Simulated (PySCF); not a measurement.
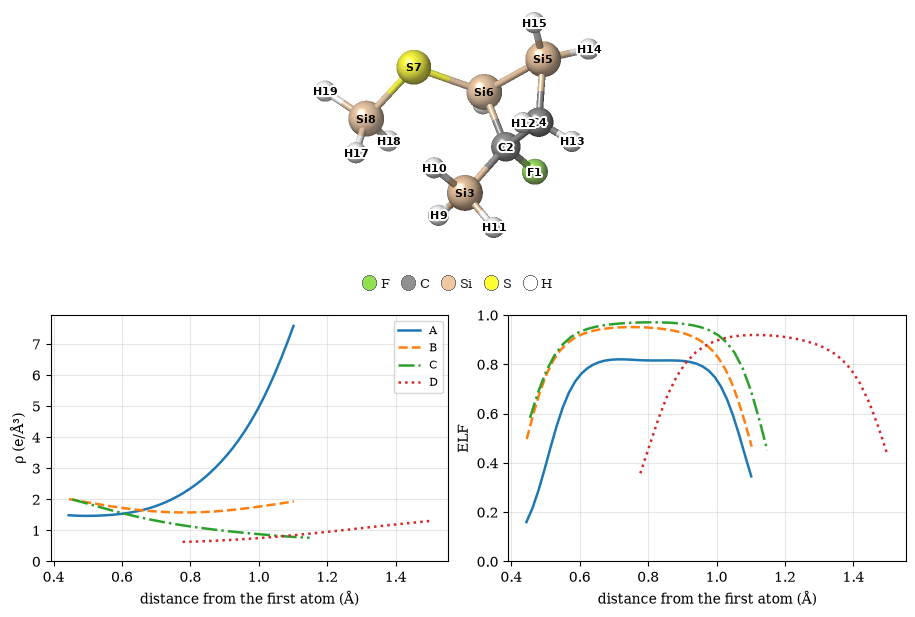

The picture shows: C$_{2}$H$_{11}$FSSi$_{4}$. Total electron density and ELF along straight lines between neighbouring atoms. The curves leave out the atomic cores. The structure is drawn too.

Geometry: GFN2-xTB.

Theory: PBE0/pcSseg-1, SCF density, gas phase, non-relativistic (PySCF).

```yaml
atoms:
  - { symbol: F, position_ang: [-1.3141, -0.2600, 1.9687] }
  - { symbol: C, position_ang: [-0.8761, -0.3626, 0.6210] }
  - { symbol: Si, position_ang: [0.0364, -2.0397, 0.4959] }
  - { symbol: C, position_ang: [-2.1300, -0.2553, -0.2793] }
  - { symbol: Si, position_ang: [-2.1124, 1.6030, -0.7948] }
  - { symbol: Si, position_ang: [-0.0477, 1.3774, 0.2593] }
  - { symbol: S, position_ang: [1.6426, 1.3439, -1.1013] }
  - { symbol: Si, position_ang: [3.2599, 0.4386, -0.0247] }
  - { symbol: H, position_ang: [1.1356, -2.0317, 1.4607] }
  - { symbol: H, position_ang: [0.5166, -2.1562, -0.8819] }
  - { symbol: H, position_ang: [-0.9162, -3.1048, 0.8022] }
  - { symbol: H, position_ang: [-2.0289, -0.9172, -1.1397] }
  - { symbol: H, position_ang: [-3.0110, -0.5866, 0.2687] }
  - { symbol: H, position_ang: [-3.1445, 2.4020, -0.1259] }
  - { symbol: H, position_ang: [-2.2561, 1.8023, -2.2396] }
  - { symbol: H, position_ang: [0.4758, 1.9384, 1.5076] }
  - { symbol: H, position_ang: [3.2435, -0.9905, -0.3045] }
  - { symbol: H, position_ang: [3.0752, 0.7095, 1.3957] }
  - { symbol: H, position_ang: [4.4415, 1.0987, -0.5556] }
```

Which curve belongs to which contact (C–C, C–F, C–Si and Si–S)? The first atom named is at distance zero.

Answer. Curve A: C–F (1.42 Å): ρ at the midpoint is about 1.8 e/Å³, with its minimum of 1.5 e/Å³ about 0.5 Å from C; the ELF peaks at about 0.80 between the atoms: a shared but strongly polarised pair. Curve B: C–C (1.55 Å): the density is about 1.6 e/Å³ at the midpoint; the ELF peaks at about 0.95 between the atoms (a covalent bond). Curve C: C–Si (1.91 Å): the density is about 0.92 e/Å³ at the midpoint; the ELF peaks at about 1 between the atoms, as expected for a shared electron pair. Curve D: Si–S (2.14 Å): ρ at the midpoint is about 0.82 e/Å³; the ELF peaks at about 0.90 between the atoms; localised, covalent bonding.

Cost: the PBE0/pcSseg-1 NMR shielding run behind this (19 atoms in its input) needed 62 s on one thread of Arm Neoverse V2, with a peak memory of 1.1 GiB. The host was shared with other jobs.
